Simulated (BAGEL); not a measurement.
# CH5BN2 (SMILES N#C[BH2-][NH3+]) at PBE0/cc-pVDZ (density fitting with qzvpp-jkfit)

Aim: the energy change on altering one bond length of CH5BN2 at PBE0/cc-pVDZ (density fitting with qzvpp-jkfit), from 2 runs. 

Program for the calculation: BAGEL 1.2.2.

3 further runs of the same task are left out: 2 that didn't finish, 1 set aside as unsound or not needed.

**1. The structure to begin with**

CH5BN2: 9 atoms, total charge 0, spin state singlet. SMILES: `N#C[BH2-][NH3+]`. The shape is that of a GFN2-xTB optimisation.

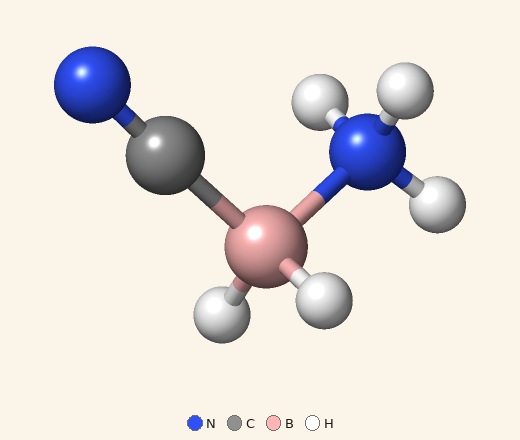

Viewed from a chosen angle; nitrogen blue, carbon grey, boron pink, hydrogen white.

**2. The energy at PBE0/cc-pVDZ (density fitting with qzvpp-jkfit)**

The input, dft.json:

```json
{ "bagel": [

{
  "title": "molecule",
  "basis": "cc-pvdz.json",
  "df_basis": "qzvpp-jkfit",
  "angstrom": true,
  "geometry": [
    { "atom": "N", "xyz": [    2.091020,   -1.138890,   -1.100720 ] },
    { "atom": "C", "xyz": [    1.358000,   -0.360970,   -0.676530 ] },
    { "atom": "B", "xyz": [    0.336910,    0.649520,   -0.093730 ] },
    { "atom": "N", "xyz": [   -0.927070,   -0.289700,    0.408360 ] },
    { "atom": "H", "xyz": [   -0.087930,    1.383130,   -0.929170 ] },
    { "atom": "H", "xyz": [    0.760870,    1.203100,    0.870780 ] },
    { "atom": "H", "xyz": [   -0.589240,   -0.946050,    1.105580 ] },
    { "atom": "H", "xyz": [   -1.291650,   -0.800160,   -0.390120 ] },
    { "atom": "H", "xyz": [   -1.650910,    0.300020,    0.805560 ] }
  ]
},
{
  "title": "ks",
  "xc_func": "pbe0"
},
{
  "title": "print",
  "file": "orbitals.molden",
  "orbitals": true
}

]}
```

The basis set cc-pVDZ is read from a file made from the Basis Set Exchange's data (not shown).

Started as:

```console
$ BAGEL_NUM_THREADS=1 BAGEL dft.json > dft.out
```

The program printed:

```text
* using 1 threads per process

  ===============================================================
  ===============================================================

  *** Geometry ***

  { "atom" : "N", "xyz" : [      3.951455,     -2.152190,     -2.080059 ] },
  { "atom" : "C", "xyz" : [      2.566248,     -0.682134,     -1.278456 ] },
  { "atom" : "B", "xyz" : [      0.636668,      1.227415,     -0.177124 ] },
  { "atom" : "N", "xyz" : [     -1.751908,     -0.547454,      0.771689 ] },
  { "atom" : "H", "xyz" : [     -0.166164,      2.613737,     -1.755877 ] },
  { "atom" : "H", "xyz" : [      1.437836,      2.273530,      1.645536 ] },
  { "atom" : "H", "xyz" : [     -1.113502,     -1.787775,      2.089243 ] },
  { "atom" : "H", "xyz" : [     -2.440865,     -1.512083,     -0.737220 ] },
  { "atom" : "H", "xyz" : [     -3.119768,      0.566956,      1.522288 ] },

  Number of auxiliary basis functions:      394

  Since a DF basis is specified, we compute 2- and 3-index integrals:
    o Being stored without compression. Storage requirement is 0.021 GB

  Number of basis functions:       81
  Number of electrons      :       30

    * METHOD: MOLECULE                             0.22

  *** Kohn-Sham DFT ***

    * Removing 16648 points whose weight is below 1.00e-10
    * Grid points: 117506

  === Nuclear Repulsion ===
    99.7180088559

       - DIIS with orbital gradients will be used.

  === KS iteration (pbe0 / cc-pvdz.json) ===
      0       -148.14323048          0.10628704           0.42
      1       -141.77731552          0.15234561           0.66
      2       -138.90203008          0.12255553           0.39
      3       -137.81092987          0.19962897           0.40
      4       -167.54505131          0.11574491           0.42
      5       -175.04226943          0.02423174           0.47
      6       -174.70777661          0.03673379           0.40
      7       -175.05284176          0.02250798           0.39
      8       -175.25710497          0.00687095           0.39
      9       -175.27349205          0.00301460           0.39
     10       -175.27695096          0.00037529           0.39
     11       -175.27701340          0.00013255           0.39
     12       -175.27702223          0.00001358           0.39
     13       -175.27702230          0.00000464           0.39
     14       -175.27702230          0.00000143           0.40
     15       -175.27702230          0.00000042           0.40
     16       -175.27702230          0.00000016           0.39
     17       -175.27702230          0.00000011           0.39
     18       -175.27702230          0.00000007           0.39
     19       -175.27702230          0.00000001           0.39
    * SCF iteration converged.

    * Permanent dipole moment:
           (    2.597059,     0.238575,    -1.201373) a.u.

    * METHOD: KS                                   9.25

    * METHOD: PRINT                                0.02

  ===============================================================
```

It took 9.9 s on 1 thread of Intel Xeon Platinum 8259CL at 2.50GHz (Skylake/Cascade Lake), shared host; peak memory 0.42 GiB.

**3. The distorted shape at the same level**

The input, input.json:

```json
{ "bagel" : [

{
  "title" : "molecule",
  "basis" : "cc-pvdz.json",
  "df_basis" : "qzvpp-jkfit",
  "angstrom" : "true",
  "geometry" : [
    { "atom" : "N", "xyz" : [    2.452975,   -1.433779,   -1.299339 ] },
    { "atom" : "C", "xyz" : [    1.719955,   -0.655859,   -0.875149 ] },
    { "atom" : "B", "xyz" : [    0.698865,    0.354631,   -0.292349 ] },
    { "atom" : "N", "xyz" : [   -0.565115,   -0.584589,    0.209741 ] },
    { "atom" : "H", "xyz" : [    0.274025,    1.088241,   -1.127789 ] },
    { "atom" : "H", "xyz" : [    1.122825,    0.908211,    0.672161 ] },
    { "atom" : "H", "xyz" : [   -0.227285,   -1.240939,    0.906961 ] },
    { "atom" : "H", "xyz" : [   -0.929695,   -1.095049,   -0.588739 ] },
    { "atom" : "H", "xyz" : [   -1.650910,    0.300020,    0.805560 ] }
  ]
},
{ "title" : "ks", "xc_func" : "pbe0" },
{ "title" : "print", "file" : "orbitals.molden", "orbitals" : "true" }

]}
```

The basis set cc-pVDZ is read from a file made from the Basis Set Exchange's data (not shown).

Started as:

```console
$ BAGEL_NUM_THREADS=1 BAGEL input.json > input.out
```

The program printed:

```text
* using 1 threads per process

  ===============================================================
  ===============================================================

  *** Geometry ***

  { "atom" : "N", "xyz" : [      4.635451,     -2.709450,     -2.455395 ] },
  { "atom" : "C", "xyz" : [      3.250244,     -1.239394,     -1.653792 ] },
  { "atom" : "B", "xyz" : [      1.320663,      0.670155,     -0.552460 ] },
  { "atom" : "N", "xyz" : [     -1.067913,     -1.104713,      0.396353 ] },
  { "atom" : "H", "xyz" : [      0.517832,      2.056477,     -2.131212 ] },
  { "atom" : "H", "xyz" : [      2.121832,      1.716270,      1.270200 ] },
  { "atom" : "H", "xyz" : [     -0.429506,     -2.345035,      1.713908 ] },
  { "atom" : "H", "xyz" : [     -1.756869,     -2.069343,     -1.112555 ] },
  { "atom" : "H", "xyz" : [     -3.119768,      0.566956,      1.522288 ] },

  Number of auxiliary basis functions:      394

  Since a DF basis is specified, we compute 2- and 3-index integrals:
    o Being stored without compression. Storage requirement is 0.021 GB

  Number of basis functions:       81
  Number of electrons      :       30

    * METHOD: MOLECULE                             0.22

  *** Kohn-Sham DFT ***

    * Removing 15985 points whose weight is below 1.00e-10
    * Grid points: 118169

  === Nuclear Repulsion ===
    97.9585393782

       - DIIS with orbital gradients will be used.

  === KS iteration (pbe0 / cc-pvdz.json) ===
      0       -148.18408257          0.10428733           0.42
      1       -141.21700711          0.15021050           0.67
      2       -139.50353324          0.12043960           0.38
      3       -139.92127051          0.19252427           0.39
      4       -167.43459751          0.12065175           0.42
      5       -174.87766830          0.02545344           0.39
      6       -172.20231170          0.06424791           0.39
      7       -172.34196247          0.06445767           0.38
      8       -175.02978183          0.01952513           0.38
      9       -175.18533556          0.00365893           0.39
     10       -175.19216384          0.00086725           0.39
     11       -175.19244291          0.00039670           0.38
     12       -175.19248224          0.00022138           0.39
     13       -175.19250424          0.00004454           0.38
     14       -175.19250510          0.00000902           0.38
     15       -175.19250514          0.00000238           0.39
     16       -175.19250514          0.00000121           0.38
     17       -175.19250514          0.00000017           0.39
     18       -175.19250514          0.00000011           0.38
     19       -175.19250514          0.00000001           0.39
     20       -175.19250514          0.00000000           0.39
    * SCF iteration converged.

    * Permanent dipole moment:
           (    2.672611,     0.135127,    -1.246711) a.u.

    * METHOD: KS                                   9.45

    * METHOD: PRINT                                0.02

  ===============================================================
```

Run time: 10 s. Hardware: 1 thread of Intel Xeon Platinum 8259CL at 2.50GHz (Skylake/Cascade Lake), shared host; peak memory 0.43 GiB.

**4. Results**

At PBE0/cc-pVDZ (density fitting with qzvpp-jkfit):

| quantity | value |
| --- | --- |
| first shape: total energy | -175.27702 Eh |
| first shape: dipole moment | 7.30 D |
| first shape: HOMO energy | -7.91 eV |
| first shape: LUMO energy | 0.02 eV |
| first shape: HOMO–LUMO gap | 7.94 eV |
| distorted shape: total energy | -175.19251 Eh |
| distorted shape: dipole moment | 7.50 D |
| distorted shape: HOMO energy | -7.88 eV |
| distorted shape: LUMO energy | -2.99 eV |
| distorted shape: HOMO–LUMO gap | 4.89 eV |
| energy change with the N4–H9 bond stretched from 1.015 to 1.522 Å | 2.300 eV |

**Reading.** With the N4–H9 bond stretched from 1.015 to 1.522 Å the energy rises by 2.30 eV (53 kcal/mol). The first shape isn't relaxed at this level, so the change isn't measured from a minimum.
